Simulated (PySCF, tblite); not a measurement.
# CH₄OSe, a complex of two parts: NMR shifts, interaction energy, infrared bands, spin-spin couplings, core binding energies and electronic excitations, part 4 of 4

tblite 0.8.0 and PySCF 2.14.0. Atoms count from 0, parts from 1.

## Step 9: Excited states and response: CAM-B3LYP/def2-TZVPD

The job: settings as JSON, then the geometry in Å.

```
{"job": {"kind": "uv", "xc": "CAM-B3LYP", "basis": "def2-TZVPD", "nstates": 6, "ntriplets": 2}, "charge": 0, "multiplicity": 1, "parts": [{"atoms": "0-3", "charge": 0, "multiplicity": 1}, {"atoms": "4-6", "charge": 0, "multiplicity": 1}]}
C      0.072811    -0.333845    -0.167412
O      0.807190    -1.261973     0.015977
H     -0.966987    -0.474581    -0.517795
H      0.397004     0.711370     0.004964
Se     3.661243     0.629815     1.221165
H      2.672760    -0.368855     0.777635
H      4.741356    -0.359433     1.154396
```

Level: TDDFT CAM-B3LYP/def2-TZVPD, vertical, gas phase, core orbitals frozen in the response.

The program printed:

```text
coarse grid: 27584 points
cycle   1  E = -2517.2557074101  dE = -7.546e-01  |g| = 8.130e-01  |ddm| = 1.903e+00
cycle   2  E = -2517.0332982688  dE =  2.224e-01  |g| = 1.393e+00  |ddm| = 9.953e-01
cycle   3  E = -2517.3790103864  dE = -3.457e-01  |g| = 8.468e-02  |ddm| = 6.020e-01
cycle   4  E = -2517.3801091000  dE = -1.099e-03  |g| = 2.583e-02  |ddm| = 7.032e-02
cycle   5  E = -2517.3802334780  dE = -1.244e-04  |g| = 5.009e-03  |ddm| = 1.747e-02
cycle   6  E = -2517.3802400871  dE = -6.609e-06  |g| = 1.423e-03  |ddm| = 4.746e-03
final grid: 56984 points
cycle   7  E = -2517.3802693815  dE = -1.803e-07  |g| = 1.613e-03  |ddm| = 2.182e-03
cycle   8  E = -2517.3802688133  dE =  5.681e-07  |g| = 2.534e-03  |ddm| = 1.740e-03
cycle   9  E = -2517.3802698241  dE = -1.011e-06  |g| = 2.053e-04  |ddm| = 1.027e-03
cycle  10  E = -2517.3802698304  dE = -6.360e-09  |g| = 6.408e-05  |ddm| = 1.419e-04
cycle  11  E = -2517.3802698317  dE = -1.248e-09  |g| = 1.316e-05  |ddm| = 7.234e-05
cycle  12  E = -2517.3802698317  dE = -4.047e-11  |g| = 1.838e-06  |ddm| = 1.310e-05
converged SCF energy = -2517.3802698317

Static polarisability (au): isotropic 50.110, principal 43.512 49.029 57.790

Singlet excitations
state   eV       nm        f      main configurations
  1   4.0631    305.1   0.00005   H-1->L 0.96
  2   5.2231    237.4   0.00885   H->L+3 0.45, H->L+1 0.42
  3   5.4194    228.8   0.00189   H->L 0.94
  4   5.7814    214.5   0.05060   H->L+2 0.40, H->L+1 0.30, H->L+3 0.17
  5   6.8002    182.3   0.00207   H->L+2 0.39, H->L+4 0.21, H->L+3 0.16
  6   7.1823    172.6   0.00638   H->L+4 0.56, H->L+6 0.18, H->L+2 0.13

Triplet excitations (Tamm-Dancoff, eV): 3.4226 4.7917

== part 1 alone, relaxed ==
coarse grid: 3416 points
cycle   1  E = -114.3863268414  dE =  2.210e-01  |g| = 7.744e-01  |ddm| = 1.383e+00
cycle   2  E = -114.1391399159  dE =  2.472e-01  |g| = 1.421e+00  |ddm| = 9.499e-01
cycle   3  E = -114.5051613413  dE = -3.660e-01  |g| = 3.036e-02  |ddm| = 5.735e-01
cycle   4  E = -114.5053599055  dE = -1.986e-04  |g| = 1.233e-02  |ddm| = 2.904e-02
cycle   5  E = -114.5053924212  dE = -3.252e-05  |g| = 2.980e-03  |ddm| = 7.602e-03
cycle   6  E = -114.5053949983  dE = -2.577e-06  |g| = 5.373e-04  |ddm| = 3.054e-03
final grid: 33160 points
cycle   7  E = -114.5048689219  dE = -9.704e-06  |g| = 2.202e-03  |ddm| = 3.158e-02
cycle   8  E = -114.5048685127  dE =  4.092e-07  |g| = 2.784e-03  |ddm| = 2.633e-03
cycle   9  E = -114.5048698667  dE = -1.354e-06  |g| = 5.402e-04  |ddm| = 1.293e-03
cycle  10  E = -114.5048699167  dE = -5.000e-08  |g| = 6.164e-05  |ddm| = 2.653e-04
cycle  11  E = -114.5048699178  dE = -1.106e-09  |g| = 1.222e-05  |ddm| = 8.159e-05
cycle  12  E = -114.5048699179  dE = -5.303e-11  |g| = 2.960e-06  |ddm| = 1.587e-05
converged SCF energy = -114.5048699179

Static polarisability (au): isotropic 17.776, principal 13.028 18.015 22.284

Singlet excitations
state   eV       nm        f      main configurations
  1   3.9958    310.3   0.00000   H->L 0.98
  2   7.0894    174.9   0.02337   H->L+1 0.96
  3   8.2822    149.7   0.06055   H->L+3 0.90
  4   8.3193    149.0   0.07756   H->L+2 0.98
  5   8.7643    141.5   0.00000   H->L+4 0.98
  6   9.2232    134.4   0.00015   H-2->L 0.98

Triplet excitations (Tamm-Dancoff, eV): 3.3443 5.9843

== part 2 alone, relaxed ==
coarse grid: 12280 points
cycle   1  E = -2402.8594629584  dE = -9.835e-01  |g| = 3.010e-01  |ddm| = 1.212e+00
cycle   2  E = -2402.8691765506  dE = -9.714e-03  |g| = 1.818e-01  |ddm| = 2.714e-01
cycle   3  E = -2402.8728058666  dE = -3.629e-03  |g| = 8.779e-03  |ddm| = 9.454e-02
cycle   4  E = -2402.8728323935  dE = -2.653e-05  |g| = 4.592e-03  |ddm| = 1.283e-02
cycle   5  E = -2402.8728369906  dE = -4.597e-06  |g| = 1.622e-03  |ddm| = 5.334e-03
final grid: 23824 points
cycle   6  E = -2402.8728714306  dE = -3.759e-07  |g| = 1.417e-03  |ddm| = 2.246e-03
cycle   7  E = -2402.8728715276  dE = -9.699e-08  |g| = 1.343e-03  |ddm| = 1.656e-03
cycle   8  E = -2402.8728717306  dE = -2.030e-07  |g| = 5.679e-05  |ddm| = 7.380e-04
cycle   9  E = -2402.8728717318  dE = -1.193e-09  |g| = 1.238e-05  |ddm| = 5.777e-05
cycle  10  E = -2402.8728717320  dE = -1.469e-10  |g| = 3.881e-07  |ddm| = 2.797e-05
converged SCF energy = -2402.8728717320

Static polarisability (au): isotropic 31.472, principal 31.178 31.212 32.026

Singlet excitations
state   eV       nm        f      main configurations
  1   5.2640    235.5   0.00000   H->L+1 0.92
  2   5.5528    223.3   0.05208   H->L 0.97
  3   7.0766    175.2   0.00000   H->L+2 0.92
  4   7.1863    172.5   0.00153   H->L+3 0.98
  5   7.5162    165.0   0.00154   H->L+4 0.97
  6   7.9956    155.1   0.11926   H->L+5 0.72, H->L+6 0.25

Triplet excitations (Tamm-Dancoff, eV): 4.7911 5.1291
```

Run time: 21 s. Hardware: 1 thread of Intel Xeon Platinum 8175M at 2.50GHz, shared host; peak memory 0.99 GiB.

The orbitals next to the gap, with their largest atomic shares:

| orbital | eV | atoms |
| --- | --- | --- |
| HOMO−3 | -12.78 | Se4 53 %, H6 22 %, H5 18 % |
| HOMO−2 | -11.15 | Se4 70 %, H5 12 %, H6 11 % |
| HOMO−1 | -9.66 | O1 55 %, C0 23 %, H2 7 % |
| HOMO | -8.18 | Se4 86 %, H5 7 %, H6 7 % |
| LUMO | -0.47 | C0 49 %, O1 35 %, H2 8 % |
| LUMO+1 | 0.53 | Se4 40 %, C0 30 %, H6 11 % |
| LUMO+2 | 0.94 | Se4 65 %, O1 10 %, C0 6 % |

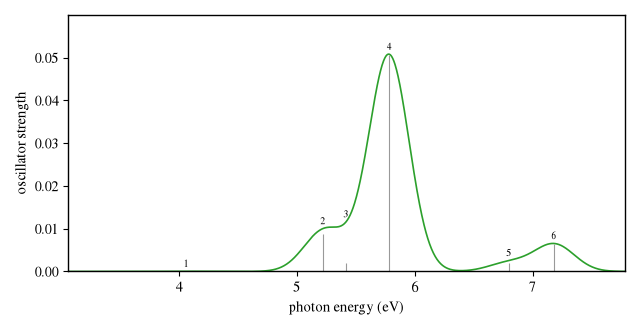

Absorption spectrum from the 6 singlet states computed; above the last one it falls off for lack of states. Lines are broadened to a width of 0.40 eV (Gaussian).

Further results of this job:

| property | computed |
| --- | --- |
| dipole moment (D) | 2.28 |
| polarisability (Å³) | 7.43 |
| HOMO–LUMO gap (eV) | 7.71 |
| −ε(HOMO) (eV) | 8.18 |

What binding changes (parts relaxed alone, same level, their own basis):

| part | S1 alone (eV) | f | α alone (Å³) |
| --- | --- | --- | --- |
| 1 | 4.00 | 0.000 | 2.63 |
| 2 | 5.26 | 0.000 | 4.66 |

## Step 10: What came out

What follows sums up all 4 parts.

```
                                               quantity                                                                    value
                              binding energy (GFN2-xTB)                                                           -4.62 kcal/mol
                                            point group                                                                       C1
                   rotational constants (main isotopes)                                                    36.08, 1.61, 1.55 GHz
              shieldings of C, H, O, Se (PBE0/pcSseg-2)  C0 -21.4, H2 21.4, H3 21.6, H5 27.9, H6 30.3, O1 -429.2, Se4 2163.5 ppm
                        largest proton shift on binding                                                            H5, +2.25 ppm
             interaction energy, CCSD(T) limit estimate                                                           -2.28 kcal/mol
                                        MP2/aug-cc-pVQZ                                                           -2.48 kcal/mol
                                          T1 diagnostic                                                                   0.0120
strongest single infrared mode (PBE0-D3(BJ)/def2-TZVPD)                                                                1842 cm⁻¹
   largest coupling of the table (B3LYP/pcSseg-1+pcJ-1)                                             $^{1}J$(C,H) C0–H2, 184.8 Hz
                  lowest singlet (CAM-B3LYP/def2-TZVPD)                                              4.06 eV (305 nm), f = 0.000
               brightest single state of those computed                                              state 4, 5.78 eV, f = 0.051
                                         lowest triplet                                                                  3.42 eV
                                                   runs                        8, of which 1 failed and 0 ended on unsound input
```

At its xTB geometry the search ends with the contact H5···O1 (hydrogen bond, 2.15 Å); 6 starts can't prove it the lowest minimum. A later relaxation moves these distances. The start of the PBE0/def2-TZVPD relaxation was shaken at random by about 0.01 Å, so part of the energy gained, and of the first lengths quoted, undoes that. The optimisation took 12 steps and gained 0.149 eV; among the close pairs (by a distance rule), Se4–H5 changed most, from 1.420 to 1.473 Å. At PBE0/pcSseg-2: The largest span, 1584 ppm, is at O1, where the paramagnetic term is -821 ppm. On binding (GIAO PBE0/pcSseg-2 NMR shielding, non-relativistic, gas phase), H5 moves most among the protons, 2.25 ppm downfield. The estimate adds CCSD(T) less MP2 in the small basis (+0.32 kcal/mol) to extrapolated MP2. Hartree-Fock gives 0.09 against -2.28 kcal/mol, so correlation carries all of the binding. At PBE0-D3(BJ)/def2-TZVPD the lowest mode is imaginary (77i cm⁻¹), so the geometry is not a minimum there. Of the pairs tabulated at B3LYP/pcSseg-1+pcJ-1, C0–H2 couples most strongly (184.8 Hz; Fermi contact 184.5 Hz). The lowest singlet, at 4.06 eV, is HOMO−1→LUMO 0.96 and is dark; of the 6 states computed, the strongest absorption comes from state 4 at 5.78 eV. The lowest triplet lies 0.64 eV below the lowest singlet (triplets in Tamm-Dancoff, singlets in full TDDFT). Spin-orbit coupling is left out, which matters for shieldings and couplings at and beside the heavy atoms.
